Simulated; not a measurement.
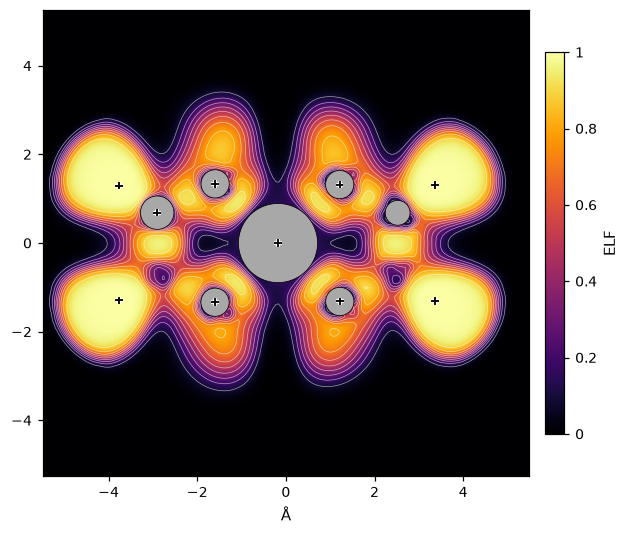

The ELF on a plane through atoms (crosses mark nuclei in the plane; grey discs cover the cores).

The calculation used RKS PBE0-D4/def2-TZVP.

Candidates:
A. S₂W
B. C₄H₁₆N₄Ni···NH₃···NH₃ (charge +2)
C. O₆W₂

> Which system is this?

Candidate B: C₄H₁₆N₄Ni···NH₃···NH₃ on the plane of atoms N10, Ni1 and N25, which holds Ni, N, C and H. C–N (1.50 Å): the ELF peaks at about 0.95 between the atoms, as expected for a covalent bond. Ni–N (1.92 Å): the ELF peaks at about 0.95 in the valence shell of N, 0.6 Å from its nucleus, and is about 0.35 at the midpoint.

Cost: 3 timed runs behind this (PBE0-D4/def2-TZVP single point) took 5.5 to 18 s of wall time each, on 2 to 8 threads of various Arm Neoverse and Intel Xeon processors. Shared hosts; development build.
